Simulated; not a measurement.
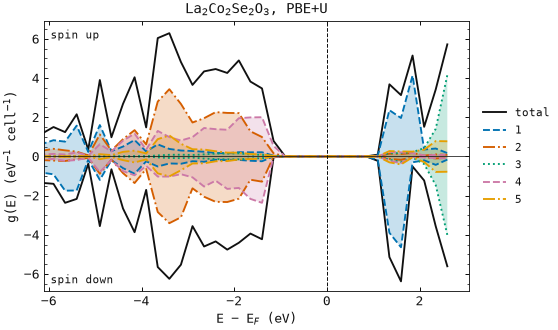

Density of states. Energies are counted from the Fermi level. The partial curves are projected on Löwdin-orthogonalised atomic shells. Spin-down states are drawn negative.

Structure: La₂Co₂Se₂O₃, space group P1, 9 atoms in the cell, a distorted cell.

Level of theory: DFT with PBE, PAW plane waves, Ueff = 5.96 eV on Co d, spin-polarised, 4×5×2 k mesh.

### The numbered curves are projections. Which is which? The candidates: Co 3d, La 4f, La 5d, O 2p, Se 4p.

1 is Co 3d; 2 is O 2p; 3 is La 4f; 4 is Se 4p; 5 is La 5d.

### Metal or insulator, going by the density of states?

There is a gap; over the k points computed it is 2.26 eV.

Gaps of Fe, Co and Ni magnets come out somewhat low on these PAW datasets. The atoms aren't at rest in this cell (largest force 3.4 eV/Å), so the relaxed material can differ.

Cost: the run behind this (9 atoms in its input) took 6.5 min of wall time on 2 threads (processor not recorded). The program was a development build.
